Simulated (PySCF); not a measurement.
## C₃H₅F₃O₂S: NMR shielding calculation

The run: NMR shielding calculation of C₃H₅F₃O₂S, SMILES CCS(=O)(=O)C(F)(F)F. Method and program: GIAO PBE0/pcSseg-1 NMR shielding, non-relativistic, gas phase (PySCF 2.14.0).

The geometry comes from this level: GFN2-xTB. Figures and captions count atoms from 1; the log counts them from 0 in places.

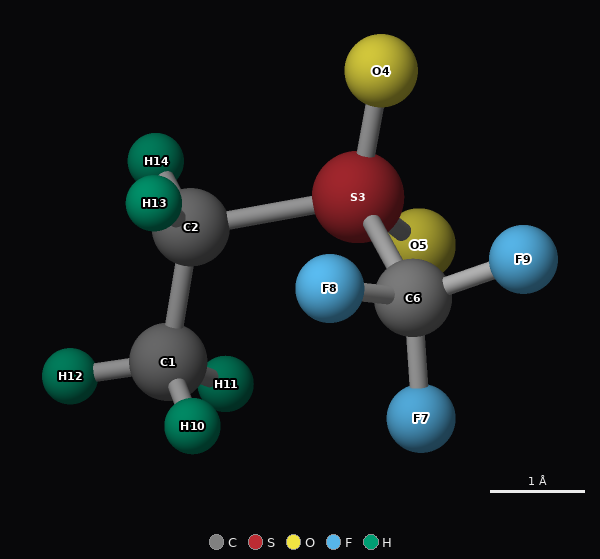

*The structure as given in the input (ball-and-stick view, seen at a tilt; atoms are numbered from 1 in the order of the input).*

Bond lengths as drawn: C–C 1.51 Å, C–F 1.32 to 1.34 Å, C–H 1.09 Å, C–S 1.81 to 1.91 Å and O–S 1.43 Å.

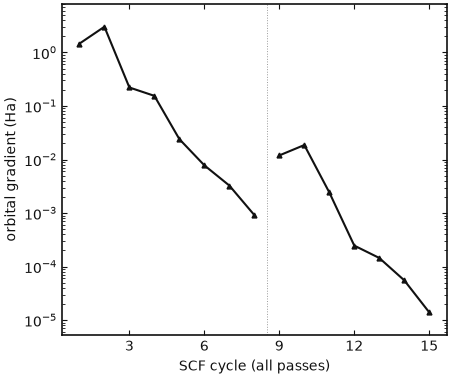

*Convergence of the self-consistent field: orbital gradient against the SCF cycle. The dotted line marks the change from a coarse to the final integration grid.*

The first 8 cycles use a coarse grid, the final grid takes over at cycle 9, and the field converges after 15 cycles in all.

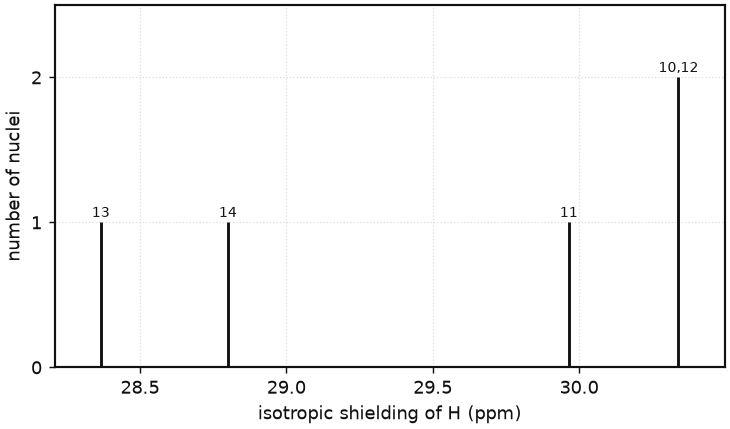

*Isotropic shieldings of the hydrogen nuclei in this fixed geometry, labelled by atom number; shielding grows to the right, so chemical shift grows to the left.*

The least shielded is H13 (28.4 ppm), the most shielded H12 (30.3 ppm).

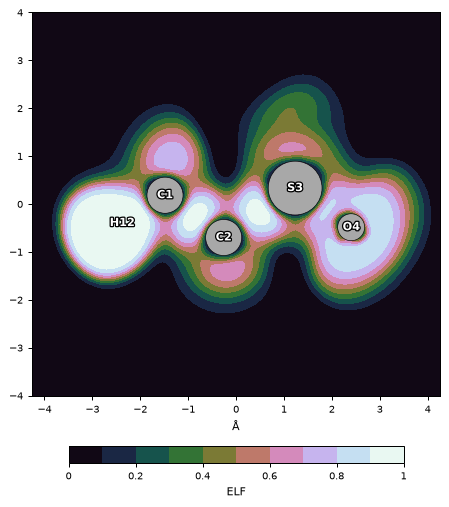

*Electron localisation function on the plane of atoms C2, S3 and O4. Grey discs, where drawn, cover atomic cores.*

The section cuts through C, S, O and H sites. S–O (1.43 Å): the ELF peaks at about 0.80 between the atoms, which marks a polar covalent bond. C–C (1.51 Å): the ELF peaks at about 0.95 between the atoms, which marks localised, shared-pair bonding. C–S (1.81 Å): the ELF peaks at about 0.95 between the atoms, as expected for localised, shared-pair bonding.

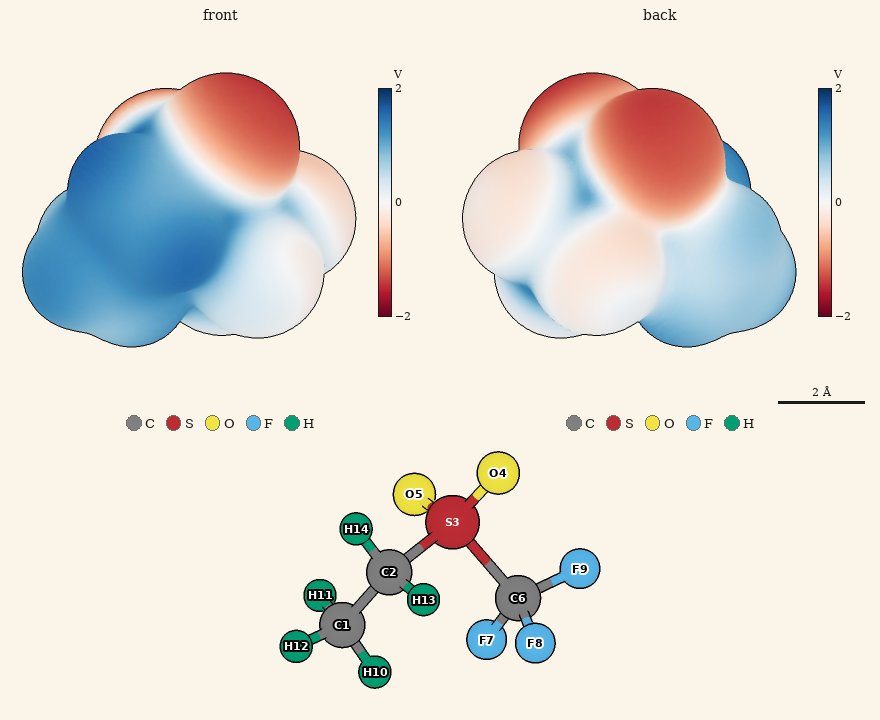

*The molecular electrostatic potential painted on the density surface at 0.002 e/bohr³, seen at a tilt and from behind; the colour scale runs from red (negative) to blue (positive). The bare structure is drawn below in the same view.*

Its dipole moment is 4.10 D.

The input that produced these results follows, with the program's output.

## Input file
```
{"job": {"xc": "PBE0", "basis": "pcSseg-1", "kind": "nmr", "pop": true}, "charge": 0, "multiplicity": 1}
C      1.457942    -0.728332     0.829503
C      1.063528     0.537213     0.106597
S     -0.627911     0.999340     0.571447
O     -1.027322     2.181772    -0.120026
O     -0.803914     0.924204     1.985372
C     -1.684346    -0.400307    -0.176366
F     -1.621542    -1.512204     0.552101
F     -1.221081    -0.689797    -1.397462
F     -2.947194    -0.025093    -0.278299
H      0.938803    -1.593486     0.425587
H      1.207198    -0.633159     1.883454
H      2.527891    -0.900918     0.738527
H      1.070763     0.449273    -0.975833
H      1.666507     1.391020     0.408333
```

The first line tells a small driver script what to run in PySCF; the rest is the geometry in Å.

Launched with:
```bash
OMP_NUM_THREADS=1 python <driver script> task.json out
```

## Log
```
coarse grid: 13416 points
cycle   1  E = -964.1625217213  dE =  2.166e+00  |g| = 1.461e+00  |ddm| = 3.546e+00
cycle   2  E = -962.9110998966  dE =  1.251e+00  |g| = 3.023e+00  |ddm| = 3.144e+00
cycle   3  E = -964.5389436971  dE = -1.628e+00  |g| = 2.217e-01  |ddm| = 2.369e+00
cycle   4  E = -964.5446551036  dE = -5.711e-03  |g| = 1.548e-01  |ddm| = 2.869e-01
cycle   5  E = -964.5489214670  dE = -4.266e-03  |g| = 2.406e-02  |ddm| = 1.101e-01
cycle   6  E = -964.5490287848  dE = -1.073e-04  |g| = 7.794e-03  |ddm| = 2.479e-02
cycle   7  E = -964.5490384147  dE = -9.630e-06  |g| = 3.266e-03  |ddm| = 7.027e-03
cycle   8  E = -964.5490402782  dE = -1.864e-06  |g| = 9.181e-04  |ddm| = 2.945e-03
final grid: 129464 points
cycle   9  E = -964.6439908760  dE = -3.891e-05  |g| = 1.193e-02  |ddm| = 2.493e-02
cycle  10  E = -964.6439512547  dE =  3.962e-05  |g| = 1.865e-02  |ddm| = 2.223e-02
cycle  11  E = -964.6440184521  dE = -6.720e-05  |g| = 2.435e-03  |ddm| = 1.455e-02
cycle  12  E = -964.6440195468  dE = -1.095e-06  |g| = 2.467e-04  |ddm| = 1.924e-03
cycle  13  E = -964.6440195550  dE = -8.285e-09  |g| = 1.450e-04  |ddm| = 2.582e-04
cycle  14  E = -964.6440195582  dE = -3.138e-09  |g| = 5.542e-05  |ddm| = 1.311e-04
cycle  15  E = -964.6440195587  dE = -5.305e-10  |g| = 1.397e-05  |ddm| = 4.698e-05
converged SCF energy = -964.6440195587

GIAO shielding tensors (ppm)
atom      isotropic    diamagn.    paramagn.     s11        s22        s33       span
  0 C      177.623     249.801     -72.177    167.982    178.323    186.565     18.582
  1 C      132.775     257.565    -124.789    100.861    121.765    175.701     74.840
  2 S      183.487    1051.247    -867.761     38.261    174.108    338.091    299.830
  3 O      130.528     397.200    -266.672     81.908    114.401    195.276    113.368
  4 O      137.191     398.224    -261.032    102.429    113.894    195.251     92.822
  5 C       55.153     249.105    -193.952     49.474     54.278     61.706     12.233
  6 F      247.988     473.992    -226.004    179.074    230.762    334.128    155.054
  7 F      259.796     476.187    -216.390    187.376    243.131    348.882    161.506
  8 F      262.360     468.491    -206.131    201.974    243.757    341.349    139.375
  9 H       30.338      31.359      -1.021     25.313     30.378     35.323     10.010
 10 H       29.965      30.223      -0.258     25.504     29.440     34.951      9.448
 11 H       30.341      28.542       1.799     25.494     27.094     38.435     12.941
 12 H       28.366      32.726      -4.360     25.620     27.721     31.757      6.137
 13 H       28.800      30.442      -1.642     24.494     28.322     33.585      9.092
```

## Summary

| quantity | value |
| --- | --- |
| outcome | converged |
| total energy | −964.644020 hartree |
| HOMO | −8.95 eV |
| LUMO | 0.30 eV |
| dipole moment | 4.10 D |
| isotropic shielding, C | 55.2 to 177.6 ppm |
| isotropic shielding, S | 183.5 ppm |
| isotropic shielding, O | 130.5 to 137.2 ppm |
| isotropic shielding, F | 248.0 to 262.4 ppm |
| isotropic shielding, H | 28.4 to 30.3 ppm |
| hardware | 1 CPU thread, shared host |
| wall time | 56 s |
| peak memory | 0.84 GiB |

Hardware used: one thread of Arm Neoverse N1. The machine was shared with other jobs.
